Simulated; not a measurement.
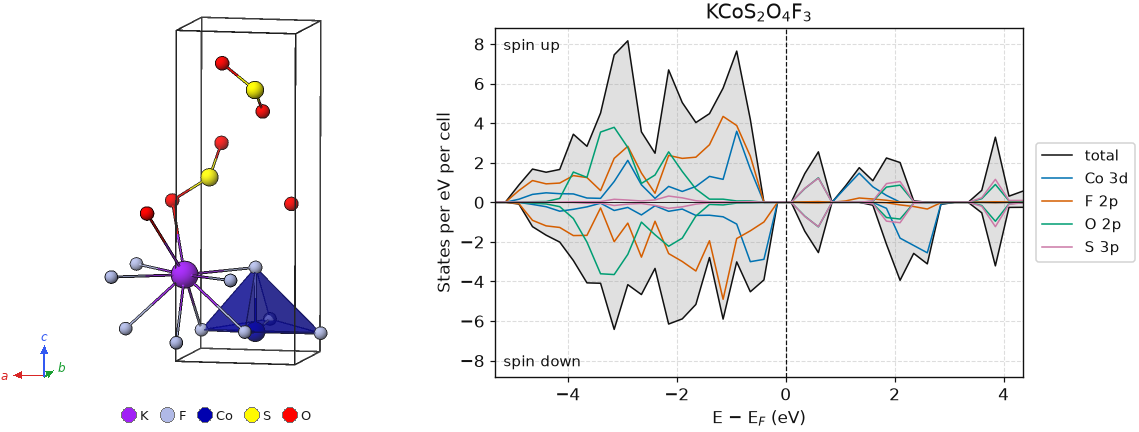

Density of states, beside the structure. Energies are counted from the Fermi level. The partial curves are projected on Löwdin-orthogonalised atomic shells. Spin-down states are drawn negative.

This input was run:

```
crystal:
  lattice:
    - [4.283018, -0.056452, 0.001895]
    - [0.129031, -4.226518, 0.023243]
    - [0.005077, -0.06222, 11.57811]
  atoms:
    - { symbol: K, position: [0.942758, 0.076728, 0.259312] }
    - { symbol: F, position: [0.907669, 0.587511, 0.073137] }
    - { symbol: F, position: [0.451585, 0.573199, 0.266671] }
    - { symbol: F, position: [0.427948, 0.037238, 0.092846] }
    - { symbol: Co, position: [0.447561, 0.545877, 0.073297], spin: 1.0 }
    - { symbol: S, position: [0.846778, 0.598944, 0.53398] }
    - { symbol: S, position: [0.361559, 0.101669, 0.822335] }
    - { symbol: O, position: [0.146612, 0.542351, 0.46295] }
    - { symbol: O, position: [0.802858, 0.870002, 0.627593] }
    - { symbol: O, position: [0.633133, 0.083723, 0.901021] }
    - { symbol: O, position: [0.346362, 0.342604, 0.748143] }
kpoints:
  mp_grid: { grid: [4, 4, 2], shift: [0.0, 0.5, 0.0] }
magnetization:
  spin_polarized: true
scf:
  occupations: { method: fermi_dirac }
  lower_state_search: "off"
  max_iter: 200
hamiltonian:
  pseudopotentials: { kind: paw }
  xc: pbe
  hubbard:
    projectors: all-electron-ortho-atomic
    sites: [{ species: Co, l: d, u_eff: 2.05 }]
basis:
  ecutwfc: 420
  fft_grid_basis: typed
output:
  forces: true
  stress: true
  eigenvalues: true
  populations: true
  elf: true
  write_potential: true
  volumetric_format: npy
  dos:
    e_range: [-12, 8]
    de: 0.05
    projected: { site_lists: { Co: [Co], F: [F], K: [K], O: [O], S: [S] } }
  write_density: true
checkpoint:
  read: saved_state
```

Launched with:
```bash
dft run input.yaml --threads 2 --pin off --max-ram 5120MiB --backend cpu --events-out ev --progress --plain --runs-dir out
```

> Metal or insulator, going by the density of states?

There is a gap; over the k points computed it is 0.69 eV.

> Where is the centre of the Co 3d band?

Over the range shown, the centre of the Co 3d weight lies 0.8 eV below the Fermi level, and about 75 % of the shell is filled.

> What do the unequal spin channels mean for the moment?

The two spin channels differ: the cell has a net moment of 1.0 μB, with spin up in the majority.

> What is the character of the states on either side of the gap?

By projected weight, the top eV of the valence band is F 2p (55 %) and Co 3d (40 %); the bottom eV of the conduction band is O 2p (35 %), S 3p (35 %) and Co 3d (20 %).

Gaps of Fe, Co and Ni magnets come out somewhat low on these PAW datasets. This magnetic state lies 81 meV an atom above the lowest one found. The atoms aren't at rest in this cell (largest force 11.8 eV/Å), so the relaxed material can differ.

The calculation behind this (11 atoms in its input) took 29 s on 2 threads (processor not recorded). The program was a development build.
